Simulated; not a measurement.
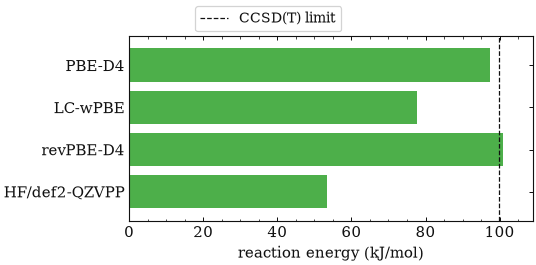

Electronic reaction energy of GeSi₂NH₆F ([F][Ge][N]([SiH3])[SiH3]) [singlet] + H₂ ([H][H]) → GeHF ([F][GeH]) [singlet] + Si₂NH₇ ([SiH3]N[SiH3]) (SMILES in brackets) at several levels (functionals in def2-TZVPP unless a basis is named), isolated molecules at PBE0-D4 triple-zeta geometries, minima by their frequencies, no zero-point or thermal terms. The line is frozen-core CCSD(T) at the basis limit (MP2 extrapolated from triple and quadruple zeta, plus CCSD(T) less MP2 in a smaller set). No dispersion term is added to LC-wPBE.

Which level comes closest to the line (CCSD(T) limit), and which misses most?

Closest revPBE-D4 (100.9 kJ/mol), against 99.7 kJ/mol; farthest HF/def2-QZVPP (53.5 kJ/mol).

Give the values.

```csv
level,kJ/mol,less CCSD(T) limit
PBE-D4,97.3,−2.5
LC-wPBE,77.7,−22.0
revPBE-D4,100.9,1.1
HF/def2-QZVPP,53.5,−46.2
CCSD(T) limit,99.7,0.0
```

Note: no scalar relativity up to krypton; outer-core shells are correlated without core-valence functions, which makes the correlated values less sure; one conformer of each flexible molecule.
